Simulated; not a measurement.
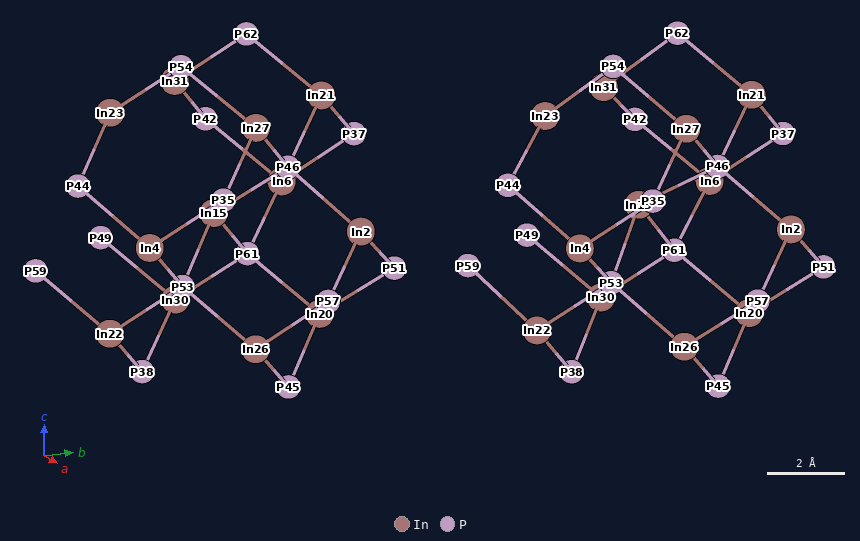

Two geometries of a defect cell of composition In$_{31}$P$_{31}$, drawn at one scale. One is the start of a relaxation, the other its converged end. Style: ball-and-stick. Shown: the atoms within 5.0 Å of the atom that moves most (axes of the cell of the calculation (origin shifted)), slightly off an axis.

Computed with DFT, PBEsol, PAW, plane waves. (plane-wave cutoff 420 eV; k-point mesh 1 × 1 × 1; mesh shifted by (0.25, 0.25, 0.25); no spin polarisation; atoms relaxed in a fixed cell; force threshold 0.03 eV/Å; at most 80 steps)

Which of the two is the end point?

The right one is the relaxed one. Over 3 geometry steps the energy falls by 0.745 eV per cell of the calculation. The largest force component goes from 0.72 to 0.014 eV/Å. The largest move is that of In15, 0.26 Å along [−2 −1 3]. Largest moves by element: In 0.26 Å, P 0.24 Å. The cell stays as it was. Near-neighbour distances that change, for instance: In23–P54 2.464 → 2.556 Å, In20–P61 2.498 → 2.581 Å, In2–P57 2.485 → 2.561 Å, In15–P53 2.528 → 2.603 Å. Among the angles between lasting bonds that change: P46–In15–P53 110.8° → 105.2°, In2–P46–In15 110.4° → 115.7°, In15–P61–In20 109.2° → 114.4°. Cost: 22 s on 1 × NVIDIA H100 80GB HBM3 with 4 threads of AMD EPYC 7R13 Processor, peak memory 1.3 GiB.
